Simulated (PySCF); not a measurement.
# C₃H₇BSi: core binding energies at several levels of theory, part 2 of 4

PySCF 2.14.0. Atoms count from 0.

### 5 Core holes by ΔSCF: PBE0, X2C

The job: settings as JSON, then the geometry in Å.

```
{"job": {"kind": "xps", "xc": "PBE0"}, "charge": 0, "multiplicity": 1}
B      1.671097    -0.266574     0.661186
C      0.722804    -0.110332    -0.502267
Si    -0.654696    -1.086839     0.525239
C     -0.618805     0.503001    -0.382601
C     -1.253831     1.572437    -0.850916
H      1.432818     0.270318     1.721661
H      2.661461    -0.948398     0.534646
H      0.970826    -0.577362    -1.467761
H     -1.176951    -2.293481    -0.161271
H     -0.666193    -1.156634     2.003592
H     -2.307257     1.753847    -0.622159
H     -0.737928     2.312849    -1.473054
```

Level: delta-SCF UKS PBE0, pcX-2 on the ionised atom, pcseg-1 elsewhere, spin-free X2C.

What it wrote:

```text
ground state, core basis on atom 0 (B), 140 functions
  cycle   1  E = -433.00993864  |g| = 3.46e-01
  cycle   2  E = -432.98404827  |g| = 4.50e-01
  cycle   3  E = -433.04918033  |g| = 7.30e-02
  cycle   4  E = -433.05032220  |g| = 3.64e-02
  cycle   5  E = -433.05065538  |g| = 1.13e-02
  cycle   6  E = -433.05069327  |g| = 2.06e-03
  cycle   7  E = -433.05069287  |g| = 2.75e-04
  E(ground) = -433.05064757 Eh
hole in B 1s of atom 0
  cycle   1  E = -425.47531291  |g| = 1.17e+00
  cycle   2  E = -424.60304706  |g| = 1.57e+00
  cycle   3  E = -425.80307748  |g| = 4.06e-01
  cycle   4  E = -425.88991525  |g| = 1.91e-01
  cycle   5  E = -425.90875964  |g| = 7.45e-02
  cycle   6  E = -425.91168341  |g| = 2.54e-02
  cycle   7  E = -425.91208536  |g| = 6.67e-03
  cycle   8  E = -425.91218193  |g| = 4.30e-03
  cycle   9  E = -425.91226033  |g| = 2.41e-03
  cycle  10  E = -425.91230455  |g| = 7.91e-04
  cycle  11  E = -425.91230634  |g| = 3.81e-04
  E(ion) = -425.91222643 Eh   <S^2> = 0.8107   hole on atom = 1.000   binding energy = 194.246 eV
ground state, core basis on atom 1 (C), 140 functions
  cycle   1  E = -433.05913757  |g| = 5.90e-02
  cycle   2  E = -433.05903812  |g| = 2.54e-02
  cycle   3  E = -433.05893830  |g| = 3.18e-02
  cycle   4  E = -433.05921220  |g| = 3.26e-03
  cycle   5  E = -433.05921338  |g| = 4.78e-04
  E(ground) = -433.05911693 Eh
hole in C 1s of atom 1
  cycle   1  E = -421.82189876  |g| = 1.53e+00
  cycle   2  E = -421.05570436  |g| = 1.88e+00
  cycle   3  E = -422.34100748  |g| = 3.68e-01
  cycle   4  E = -422.37555520  |g| = 2.47e-01
  cycle   5  E = -422.40641345  |g| = 4.64e-02
  cycle   6  E = -422.40741088  |g| = 7.12e-03
  cycle   7  E = -422.40744625  |g| = 2.93e-03
  cycle   8  E = -422.40745620  |g| = 1.48e-03
  cycle   9  E = -422.40745898  |g| = 6.97e-04
  cycle  10  E = -422.40746005  |g| = 1.71e-04
  E(ion) = -422.40729764 Eh   <S^2> = 0.7692   hole on atom = 1.000   binding energy = 289.851 eV
ground state, core basis on atom 2 (Si), 151 functions
  cycle   1  E = -433.12486428  |g| = 2.08e-01
  cycle   2  E = -433.12485499  |g| = 3.18e-02
  cycle   3  E = -433.12472886  |g| = 3.42e-02
  cycle   4  E = -433.12502198  |g| = 6.95e-03
  cycle   5  E = -433.12503369  |g| = 1.96e-03
  cycle   6  E = -433.12503536  |g| = 1.90e-04
  E(ground) = -433.12490960 Eh
hole in Si 1s of atom 2
  cycle   1  E = -364.23928310  |g| = 4.39e+00
  cycle   2  E = -364.37576994  |g| = 2.04e+00
  cycle   3  E = -364.85634635  |g| = 8.61e-01
  cycle   4  E = -365.25884737  |g| = 3.41e-01
  cycle   5  E = -365.32839663  |g| = 8.65e-02
  cycle   6  E = -365.33153547  |g| = 3.41e-02
  cycle   7  E = -365.33203487  |g| = 1.65e-02
  cycle   8  E = -365.33218697  |g| = 1.42e-03
  cycle   9  E = -365.33218816  |g| = 5.69e-04
  cycle  10  E = -365.33218885  |g| = 2.96e-04
  E(ion) = -365.33204052 Eh   <S^2> = 0.7525   hole on atom = 1.000   binding energy = 1844.738 eV
hole in Si 2p of atom 2
  cycle   1  E = -428.84842806  |g| = 1.23e+00
  cycle   2  E = -428.68682542  |g| = 1.11e+00
  cycle   3  E = -429.11513137  |g| = 3.41e-01
  cycle   4  E = -429.18534158  |g| = 9.64e-02
  cycle   5  E = -429.19009028  |g| = 3.24e-02
  cycle   6  E = -429.19060901  |g| = 1.17e-02
  cycle   7  E = -429.19068535  |g| = 2.48e-03
  cycle   8  E = -429.19069172  |g| = 9.91e-04
  cycle   9  E = -429.19069356  |g| = 5.18e-04
  cycle  10  E = -429.19069414  |g| = 2.87e-04
  E(ion) = -429.19055284 Eh   <S^2> = 0.7570   hole on atom = 1.002   binding energy = 107.059 eV
  2p3/2 = 106.803 eV   2p1/2 = 107.421 eV
ground state, core basis on atom 3 (C), 140 functions
  cycle   1  E = -433.06057239  |g| = 6.01e-02
  cycle   2  E = -433.06043152  |g| = 3.05e-02
  cycle   3  E = -433.06037818  |g| = 3.41e-02
  cycle   4  E = -433.06067817  |g| = 3.71e-03
  cycle   5  E = -433.06068075  |g| = 4.48e-04
  E(ground) = -433.06062139 Eh
hole in C 1s of atom 3
  cycle   1  E = -421.81493144  |g| = 1.53e+00
  cycle   2  E = -421.02700195  |g| = 1.91e+00
  cycle   3  E = -422.33388492  |g| = 3.84e-01
  cycle   4  E = -422.37951015  |g| = 2.10e-01
  cycle   5  E = -422.40144739  |g| = 4.76e-02
  cycle   6  E = -422.40266784  |g| = 1.08e-02
  cycle   7  E = -422.40278914  |g| = 5.39e-03
  cycle   8  E = -422.40286297  |g| = 3.45e-03
  cycle   9  E = -422.40291086  |g| = 1.88e-03
  cycle  10  E = -422.40292584  |g| = 7.51e-04
  cycle  11  E = -422.40292660  |g| = 2.42e-04
  E(ion) = -422.40287266 Eh   <S^2> = 0.7943   hole on atom = 1.000   binding energy = 290.012 eV
ground state, core basis on atom 4 (C), 140 functions
  cycle   1  E = -433.05784903  |g| = 6.20e-02
  cycle   2  E = -433.05748961  |g| = 4.46e-02
  cycle   3  E = -433.05767031  |g| = 3.55e-02
  cycle   4  E = -433.05799936  |g| = 2.19e-03
  cycle   5  E = -433.05800164  |g| = 3.37e-04
  E(ground) = -433.05794455 Eh
hole in C 1s of atom 4
  cycle   1  E = -421.82269857  |g| = 1.51e+00
  cycle   2  E = -421.16201060  |g| = 1.78e+00
  cycle   3  E = -422.33871683  |g| = 3.56e-01
  cycle   4  E = -422.38076258  |g| = 2.09e-01
  cycle   5  E = -422.40504735  |g| = 4.85e-02
  cycle   6  E = -422.40622216  |g| = 8.75e-03
  cycle   7  E = -422.40629789  |g| = 3.44e-03
  cycle   8  E = -422.40632331  |g| = 2.16e-03
  cycle   9  E = -422.40633165  |g| = 1.51e-03
  cycle  10  E = -422.40633690  |g| = 4.98e-04
  E(ion) = -422.40630373 Eh   <S^2> = 0.7775   hole on atom = 1.000   binding energy = 289.846 eV
```

Wall time 40 s (1 thread of Arm Neoverse V1, shared host); peak memory 0.56 GiB.

Binding energies by hole, beside the orbital energy of the ground state; the difference holds orbital relaxation and, for a density functional, its self-interaction error:

```
       hole  stands for                                       environment  ΔSCF (eV; 2p as the shell's mean)  −ε (eV)   ⟨S²⟩
  B1s on B0          B0                            boron bonded to C, 2 H                             194.25    184.0  0.811
  C1s on C1          C1                        three-membered-ring carbon                             289.85    278.8  0.769
Si1s on Si2         Si2  silicon bonded to 2 C, 2 H, in a 3-membered ring                            1844.74   1807.4  0.752
Si2p on Si2         Si2  silicon bonded to 2 C, 2 H, in a 3-membered ring                             107.01    100.3  0.757
  C1s on C3          C3                   fully substituted alkene carbon                             290.01    279.0  0.794
  C1s on C4          C4                              terminal =CH2 carbon                             289.85    278.7  0.778
```

With the spin-orbit splitting: Si2 2p3/2 106.80, 2p1/2 107.42 eV. The table gives each 2p level as the mean over the whole 2p shell (two parts 2p3/2, one part 2p1/2), which differs a little from the single hole in the log.

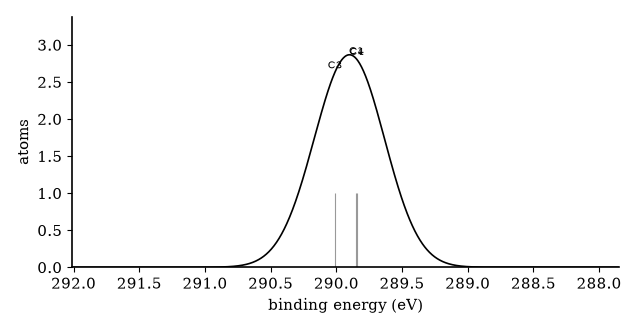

The C1s photoelectron lines, weighted by the number of atoms. Lines are broadened to a width of 0.60 eV (Gaussian).

### 6 Core holes by ΔSCF: PBE, X2C

Same as in step 5 but for these lines:

```diff
@@ -1,2 +1,2 @@
-{"job": {"kind": "xps", "xc": "PBE0"}, "charge": 0, "multiplicity": 1}
+{"job": {"kind": "xps", "xc": "PBE"}, "charge": 0, "multiplicity": 1}
 B      1.671097    -0.266574     0.661186
```

Method: delta-SCF UKS PBE, pcX-2 on the ionised atom, pcseg-1 elsewhere, spin-free X2C.

What it wrote:

```text
ground state, core basis on atom 0 (B), 140 functions
  cycle   1  E = -432.92326232  |g| = 4.93e-01
  cycle   2  E = -432.68201375  |g| = 9.74e-01
  cycle   3  E = -432.99712080  |g| = 1.65e-01
  cycle   4  E = -433.00342949  |g| = 8.64e-02
  cycle   5  E = -433.00514140  |g| = 3.72e-02
  cycle   6  E = -433.00557138  |g| = 9.20e-03
  cycle   7  E = -433.00559724  |g| = 1.64e-03
  cycle   8  E = -433.00559926  |g| = 3.46e-04
  E(ground) = -433.00549939 Eh
hole in B 1s of atom 0
  cycle   1  E = -425.44008874  |g| = 1.18e+00
  cycle   2  E = -423.67582463  |g| = 1.98e+00
  cycle   3  E = -425.67506474  |g| = 5.59e-01
  cycle   4  E = -425.81807432  |g| = 3.15e-01
  cycle   5  E = -425.87598490  |g| = 9.17e-02
  cycle   6  E = -425.88034766  |g| = 3.96e-02
  cycle   7  E = -425.88105755  |g| = 2.53e-02
  cycle   8  E = -425.88140018  |g| = 6.26e-03
  cycle   9  E = -425.88142809  |g| = 2.02e-03
  cycle  10  E = -425.88143323  |g| = 1.59e-03
  cycle  11  E = -425.88143510  |g| = 4.66e-04
  E(ion) = -425.88129647 Eh   <S^2> = 0.7921   hole on atom = 1.000   binding energy = 193.859 eV
ground state, core basis on atom 1 (C), 140 functions
  cycle   1  E = -433.01323500  |g| = 7.36e-02
  cycle   2  E = -433.01272591  |g| = 4.68e-02
  cycle   3  E = -433.01193099  |g| = 7.05e-02
  cycle   4  E = -433.01331556  |g| = 1.12e-02
  cycle   5  E = -433.01334814  |g| = 1.67e-03
  cycle   6  E = -433.01335016  |g| = 3.27e-04
  E(ground) = -433.01317853 Eh
hole in C 1s of atom 1
  cycle   1  E = -421.78696614  |g| = 1.54e+00
  cycle   2  E = -420.17224238  |g| = 2.36e+00
  cycle   3  E = -422.20552462  |g| = 5.61e-01
  cycle   4  E = -422.20581957  |g| = 5.44e-01
  cycle   5  E = -422.36781538  |g| = 1.01e-01
  cycle   6  E = -422.37246412  |g| = 1.99e-02
  cycle   7  E = -422.37265747  |g| = 7.72e-03
  cycle   8  E = -422.37268855  |g| = 2.75e-03
  cycle   9  E = -422.37269619  |g| = 4.85e-04
  E(ion) = -422.37243769 Eh   <S^2> = 0.7651   hole on atom = 1.000   binding energy = 289.549 eV
ground state, core basis on atom 2 (Si), 151 functions
  cycle   1  E = -433.07992356  |g| = 2.67e-01
  cycle   2  E = -433.07970857  |g| = 5.22e-02
  cycle   3  E = -433.07873685  |g| = 7.16e-02
  cycle   4  E = -433.08010218  |g| = 1.70e-02
  cycle   5  E = -433.08018549  |g| = 3.49e-03
  cycle   6  E = -433.08018953  |g| = 1.30e-03
  cycle   7  E = -433.08019012  |g| = 2.23e-04
  E(ground) = -433.08000369 Eh
hole in Si 1s of atom 2
  cycle   1  E = -364.22725941  |g| = 4.42e+00
  cycle   2  E = -363.32281220  |g| = 2.66e+00
  cycle   3  E = -363.69513110  |g| = 1.49e+00
  cycle   4  E = -365.07611392  |g| = 6.02e-01
  cycle   5  E = -365.25838601  |g| = 3.54e-01
  cycle   6  E = -365.30610776  |g| = 1.90e-01
  cycle   7  E = -365.32513774  |g| = 7.36e-02
  cycle   8  E = -365.32820284  |g| = 9.18e-03
  cycle   9  E = -365.32825121  |g| = 3.86e-03
  cycle  10  E = -365.32825972  |g| = 1.33e-03
  cycle  11  E = -365.32826050  |g| = 3.47e-04
  E(ion) = -365.32804204 Eh   <S^2> = 0.7518   hole on atom = 1.000   binding energy = 1843.625 eV
hole in Si 2p of atom 2
  cycle   1  E = -428.81224524  |g| = 1.23e+00
  cycle   2  E = -427.97186002  |g| = 1.60e+00
  cycle   3  E = -428.90062389  |g| = 6.04e-01
  cycle   4  E = -429.12710252  |g| = 2.22e-01
  cycle   5  E = -429.14576652  |g| = 1.37e-01
  cycle   6  E = -429.15449594  |g| = 6.25e-02
  cycle   7  E = -429.15676475  |g| = 7.10e-03
  cycle   8  E = -429.15678841  |g| = 2.83e-03
  cycle   9  E = -429.15679292  |g| = 8.04e-04
  cycle  10  E = -429.15679279  |g| = 3.01e-04
  E(ion) = -429.15658305 Eh   <S^2> = 0.7536   hole on atom = 1.002   binding energy = 106.762 eV
  2p3/2 = 106.494 eV   2p1/2 = 107.121 eV
ground state, core basis on atom 3 (C), 140 functions
  cycle   1  E = -433.01458336  |g| = 7.57e-02
  cycle   2  E = -433.01379568  |g| = 5.88e-02
  cycle   3  E = -433.01332935  |g| = 7.27e-02
  cycle   4  E = -433.01472267  |g| = 1.31e-02
  cycle   5  E = -433.01477754  |g| = 2.03e-03
  cycle   6  E = -433.01477824  |g| = 3.32e-04
  E(ground) = -433.01465147 Eh
hole in C 1s of atom 3
  cycle   1  E = -421.78187142  |g| = 1.54e+00
  cycle   2  E = -418.58696312  |g| = 2.62e+00
  cycle   3  E = -421.81178239  |g| = 8.66e-01
  cycle   4  E = -422.24683543  |g| = 4.72e-01
  cycle   5  E = -422.32786240  |g| = 2.77e-01
  cycle   6  E = -422.36296032  |g| = 1.04e-01
  cycle   7  E = -422.36874291  |g| = 2.46e-02
  cycle   8  E = -422.36900888  |g| = 1.04e-02
  cycle   9  E = -422.36908543  |g| = 2.08e-03
  cycle  10  E = -422.36909004  |g| = 9.32e-04
  cycle  11  E = -422.36909245  |g| = 4.38e-04
  E(ion) = -422.36897249 Eh   <S^2> = 0.7759   hole on atom = 1.000   binding energy = 289.684 eV
ground state, core basis on atom 4 (C), 140 functions
  cycle   1  E = -433.01243121  |g| = 7.73e-02
  cycle   2  E = -433.01087370  |g| = 8.14e-02
  cycle   3  E = -433.01127994  |g| = 7.05e-02
  cycle   4  E = -433.01264944  |g| = 6.75e-03
  cycle   5  E = -433.01266369  |g| = 1.31e-03
  cycle   6  E = -433.01266160  |g| = 3.82e-04
  E(ground) = -433.01254716 Eh
hole in C 1s of atom 4
  cycle   1  E = -421.79117559  |g| = 1.52e+00
  cycle   2  E = -419.21582536  |g| = 2.39e+00
  cycle   3  E = -421.76445250  |g| = 9.38e-01
  cycle   4  E = -422.24380802  |g| = 5.10e-01
  cycle   5  E = -422.34577227  |g| = 2.29e-01
  cycle   6  E = -422.36897218  |g| = 9.07e-02
  cycle   7  E = -422.37404491  |g| = 2.46e-02
  cycle   8  E = -422.37435261  |g| = 7.80e-03
  cycle   9  E = -422.37438615  |g| = 1.78e-03
  cycle  10  E = -422.37438854  |g| = 5.04e-04
  cycle  11  E = -422.37438905  |g| = 2.31e-04
  E(ion) = -422.37429952 Eh   <S^2> = 0.7690   hole on atom = 1.000   binding energy = 289.481 eV
```

Wall time 23 s (1 thread of Arm Neoverse V1, shared host); peak memory 0.56 GiB.

Binding energies by hole, beside the orbital energy of the ground state; the difference holds orbital relaxation and, for a density functional, its self-interaction error:

```
       hole  stands for                                       environment  ΔSCF (eV; 2p as the shell's mean)  −ε (eV)   ⟨S²⟩
  B1s on B0          B0                            boron bonded to C, 2 H                             193.86    176.5  0.792
  C1s on C1          C1                        three-membered-ring carbon                             289.55    269.6  0.765
Si1s on Si2         Si2  silicon bonded to 2 C, 2 H, in a 3-membered ring                            1843.62   1784.3  0.752
Si2p on Si2         Si2  silicon bonded to 2 C, 2 H, in a 3-membered ring                             106.70     94.8  0.754
  C1s on C3          C3                   fully substituted alkene carbon                             289.68    269.8  0.776
  C1s on C4          C4                              terminal =CH2 carbon                             289.48    269.5  0.769
```

With the spin-orbit splitting: Si2 2p3/2 106.49, 2p1/2 107.12 eV. The table gives each 2p level as the mean over the whole 2p shell (two parts 2p3/2, one part 2p1/2), which differs a little from the single hole in the log.

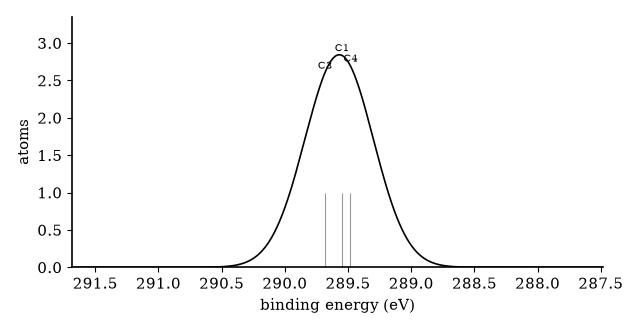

The C1s photoelectron lines, weighted by the number of atoms. Lines are broadened to a width of 0.60 eV (Gaussian).

### 7 Core-electron binding energies: HF, X2C

Same as in step 6 but for these lines:

```diff
@@ -1,2 +1,2 @@
-{"job": {"kind": "xps", "xc": "PBE"}, "charge": 0, "multiplicity": 1}
+{"job": {"kind": "xps", "xc": "HF"}, "charge": 0, "multiplicity": 1}
 B      1.671097    -0.266574     0.661186
```

Level: delta-SCF UKS HF, pcX-2 on the ionised atom, pcseg-1 elsewhere, spin-free X2C.

What it wrote:

```text
ground state, core basis on atom 0 (B), 140 functions
  cycle   1  E = -431.68148680  |g| = 3.86e-01
  cycle   2  E = -431.74572350  |g| = 1.25e-01
  cycle   3  E = -431.75155420  |g| = 5.52e-02
  cycle   4  E = -431.75264306  |g| = 1.60e-02
  cycle   5  E = -431.75272155  |g| = 3.17e-03
  cycle   6  E = -431.75273108  |g| = 1.22e-03
  cycle   7  E = -431.75273231  |g| = 4.10e-04
  E(ground) = -431.75273231 Eh
hole in B 1s of atom 0
  cycle   1  E = -424.17333358  |g| = 1.15e+00
  cycle   2  E = -424.43047871  |g| = 5.94e-01
  cycle   3  E = -424.58838587  |g| = 1.37e-01
  cycle   4  E = -424.59835972  |g| = 3.77e-02
  cycle   5  E = -424.59959469  |g| = 1.90e-02
  cycle   6  E = -424.60043583  |g| = 1.50e-02
  cycle   7  E = -424.60147004  |g| = 1.33e-02
  cycle   8  E = -424.60280309  |g| = 1.20e-02
  cycle   9  E = -424.60468211  |g| = 9.35e-03
  cycle  10  E = -424.60595499  |g| = 4.71e-03
  cycle  11  E = -424.60581759  |g| = 4.64e-03
  cycle  12  E = -424.60602574  |g| = 3.02e-03
  cycle  13  E = -424.60606922  |g| = 2.97e-03
  cycle  14  E = -424.60617303  |g| = 2.77e-03
  cycle  15  E = -424.60636917  |g| = 2.13e-03
  cycle  16  E = -424.60650303  |g| = 1.41e-03
  cycle  17  E = -424.60648117  |g| = 1.33e-03
  cycle  18  E = -424.60650796  |g| = 2.99e-04
  cycle  19  E = -424.60650906  |g| = 1.09e-04
  E(ion) = -424.60650906 Eh   <S^2> = 1.1932   hole on atom = 1.000   binding energy = 194.459 eV
ground state, core basis on atom 1 (C), 140 functions
  cycle   1  E = -431.76291301  |g| = 2.97e-02
  cycle   2  E = -431.76302630  |g| = 6.42e-03
  cycle   3  E = -431.76303462  |g| = 3.97e-03
  cycle   4  E = -431.76303888  |g| = 5.41e-04
  cycle   5  E = -431.76303908  |g| = 1.73e-04
  E(ground) = -431.76303908 Eh
hole in C 1s of atom 1
  cycle   1  E = -420.52515063  |g| = 1.50e+00
  cycle   2  E = -420.80357858  |g| = 9.29e-01
  cycle   3  E = -421.10404887  |g| = 1.33e-01
  cycle   4  E = -421.11238355  |g| = 3.35e-02
  cycle   5  E = -421.11326863  |g| = 1.80e-02
  cycle   6  E = -421.11387458  |g| = 1.06e-02
  cycle   7  E = -421.11422046  |g| = 5.03e-03
  cycle   8  E = -421.11430701  |g| = 2.69e-03
  cycle   9  E = -421.11433686  |g| = 1.60e-03
  cycle  10  E = -421.11434921  |g| = 1.27e-03
  cycle  11  E = -421.11435668  |g| = 1.22e-03
  cycle  12  E = -421.11436735  |g| = 1.18e-03
  cycle  13  E = -421.11438278  |g| = 1.15e-03
  cycle  14  E = -421.11442990  |g| = 1.02e-03
  cycle  15  E = -421.11451242  |g| = 8.41e-04
  cycle  16  E = -421.11449733  |g| = 6.81e-04
  cycle  17  E = -421.11451658  |g| = 3.09e-04
  E(ion) = -421.11451658 Eh   <S^2> = 0.8471   hole on atom = 1.000   binding energy = 289.761 eV
ground state, core basis on atom 2 (Si), 151 functions
  cycle   1  E = -431.82908173  |g| = 7.32e-02
  cycle   2  E = -431.82928861  |g| = 8.91e-03
  cycle   3  E = -431.82930351  |g| = 4.46e-03
  cycle   4  E = -431.82930901  |g| = 1.00e-03
  cycle   5  E = -431.82930951  |g| = 3.62e-04
  E(ground) = -431.82930951 Eh
hole in Si 1s of atom 2
  cycle   1  E = -362.85926494  |g| = 4.32e+00
  cycle   2  E = -363.78091650  |g| = 1.06e+00
  cycle   3  E = -363.91849363  |g| = 1.45e-01
  cycle   4  E = -363.92761491  |g| = 4.59e-02
  cycle   5  E = -363.92880054  |g| = 7.93e-03
  cycle   6  E = -363.92891893  |g| = 4.27e-03
  cycle   7  E = -363.92896420  |g| = 2.69e-03
  cycle   8  E = -363.92899517  |g| = 1.87e-03
  cycle   9  E = -363.92901328  |g| = 1.36e-03
  cycle  10  E = -363.92902687  |g| = 7.55e-04
  cycle  11  E = -363.92903108  |g| = 5.03e-04
  cycle  12  E = -363.92903232  |g| = 4.29e-04
  E(ion) = -363.92903232 Eh   <S^2> = 0.7611   hole on atom = 1.000   binding energy = 1847.661 eV
hole in Si 2p of atom 2
  cycle   1  E = -427.56989986  |g| = 1.21e+00
  cycle   2  E = -427.84800971  |g| = 4.63e-01
  cycle   3  E = -427.90399964  |g| = 5.95e-02
  cycle   4  E = -427.90632366  |g| = 2.50e-02
  cycle   5  E = -427.90694401  |g| = 1.05e-02
  cycle   6  E = -427.90728812  |g| = 7.44e-03
  cycle   7  E = -427.90751589  |g| = 5.27e-03
  cycle   8  E = -427.90768744  |g| = 3.29e-03
  cycle   9  E = -427.90776111  |g| = 1.39e-03
  cycle  10  E = -427.90777170  |g| = 4.47e-04
  E(ion) = -427.90777170 Eh   <S^2> = 0.8044   hole on atom = 1.002   binding energy = 106.710 eV
  2p3/2 = 106.486 eV   2p1/2 = 107.080 eV
ground state, core basis on atom 3 (C), 140 functions
  cycle   1  E = -431.76431966  |g| = 3.03e-02
  cycle   2  E = -431.76445416  |g| = 7.57e-03
  cycle   3  E = -431.76446704  |g| = 4.33e-03
  cycle   4  E = -431.76447248  |g| = 7.04e-04
  cycle   5  E = -431.76447287  |g| = 2.49e-04
  E(ground) = -431.76447287 Eh
hole in C 1s of atom 3
  cycle   1  E = -420.51389387  |g| = 1.51e+00
  cycle   2  E = -420.76575366  |g| = 9.86e-01
  cycle   3  E = -421.09659453  |g| = 1.42e-01
  cycle   4  E = -421.10670524  |g| = 3.99e-02
  cycle   5  E = -421.10814151  |g| = 2.33e-02
  cycle   6  E = -421.10957614  |g| = 1.79e-02
  cycle   7  E = -421.11103819  |g| = 1.49e-02
  cycle   8  E = -421.11255749  |g| = 1.19e-02
  cycle   9  E = -421.11396753  |g| = 5.86e-03
  cycle  10  E = -421.11418842  |g| = 2.13e-03
  cycle  11  E = -421.11421130  |g| = 6.67e-04
  cycle  12  E = -421.11421277  |g| = 2.52e-04
  E(ion) = -421.11421277 Eh   <S^2> = 1.0373   hole on atom = 1.000   binding energy = 289.808 eV
ground state, core basis on atom 4 (C), 140 functions
  cycle   1  E = -431.76014825  |g| = 2.66e-02
  cycle   2  E = -431.76021983  |g| = 9.21e-03
  cycle   3  E = -431.76023767  |g| = 4.14e-03
  cycle   4  E = -431.76024206  |g| = 3.95e-04
  E(ground) = -431.76024206 Eh
hole in C 1s of atom 4
  cycle   1  E = -420.51123779  |g| = 1.49e+00
  cycle   2  E = -420.83324791  |g| = 8.77e-01
  cycle   3  E = -421.09120191  |g| = 1.23e-01
  cycle   4  E = -421.09938691  |g| = 4.11e-02
  cycle   5  E = -421.10081132  |g| = 2.21e-02
  cycle   6  E = -421.10204799  |g| = 1.36e-02
  cycle   7  E = -421.10277422  |g| = 9.56e-03
  cycle   8  E = -421.10326716  |g| = 6.15e-03
  cycle   9  E = -421.10356206  |g| = 2.61e-03
  cycle  10  E = -421.10360143  |g| = 1.09e-03
  cycle  11  E = -421.10360492  |g| = 4.89e-04
  E(ion) = -421.10360492 Eh   <S^2> = 0.8817   hole on atom = 1.000   binding energy = 289.982 eV
```

It took 25 s on 1 thread of Arm Neoverse V1, shared host; peak memory 0.56 GiB.

The holes in one table. −ε is the ground-state orbital energy:

```
       hole  stands for                                       environment  ΔSCF (eV; 2p as the shell's mean)  −ε (eV)   ⟨S²⟩
  B1s on B0          B0                            boron bonded to C, 2 H                  194.46 (doubtful)    206.2  1.193
  C1s on C1          C1                        three-membered-ring carbon                             289.76    305.8  0.847
Si1s on Si2         Si2  silicon bonded to 2 C, 2 H, in a 3-membered ring                            1847.66   1876.8  0.761
Si2p on Si2         Si2  silicon bonded to 2 C, 2 H, in a 3-membered ring                             106.68    115.9  0.804
  C1s on C3          C3                   fully substituted alkene carbon                  289.81 (doubtful)    306.1  1.037
  C1s on C4          C4                              terminal =CH2 carbon                  289.98 (doubtful)    306.1  0.882
```

Doubtful: the ion did not converge, its hole moved, or its ⟨S²⟩ is well above 0.75. Rows just under that mark are hardly safer.

With the spin-orbit splitting: Si2 2p3/2 106.49, 2p1/2 107.08 eV. The table gives each 2p level as the mean over the whole 2p shell (two parts 2p3/2, one part 2p1/2), which differs a little from the single hole in the log.

[end of part 2 of 4]
